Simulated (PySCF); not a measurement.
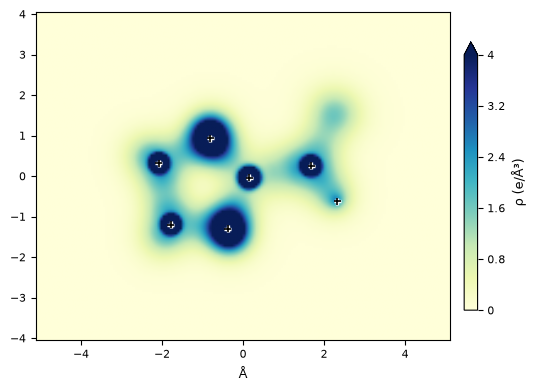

The electron density on a plane through atoms (crosses mark nuclei in the plane).

All numbers below come from PBE0/pcSseg-1, SCF density, gas phase, non-relativistic in PySCF.

Candidates:
A. C5H10OSi (SMILES C[SiH](C)/C=C\C=O)
B. C2H12Si4 (SMILES [SiH3]C[SiH]1[SiH2]C[SiH2]1)
C. C5H9BO2 (SMILES C1COB(C2CC2)O1)

> Which system is this?

Candidate C: C5H9BO2 on the plane of atoms O3, B4 and O8, which holds C, O, B and H. B–O (1.37 Å): ρ is about 2.1 e/Å³ halfway. C–O (1.41 Å): the density is about 2.1 e/Å³ at the midpoint, with its minimum of 1.8 e/Å³ about 0.5 Å from C.

Cost: 3 timed runs behind this (PBE0/pcSseg-1 NMR shielding; inputs of 17 to 18 atoms) needed 81 s to 1.8 min of wall time each, on one thread of Intel Xeon at 2.5 GHz. The hosts were shared with other jobs.
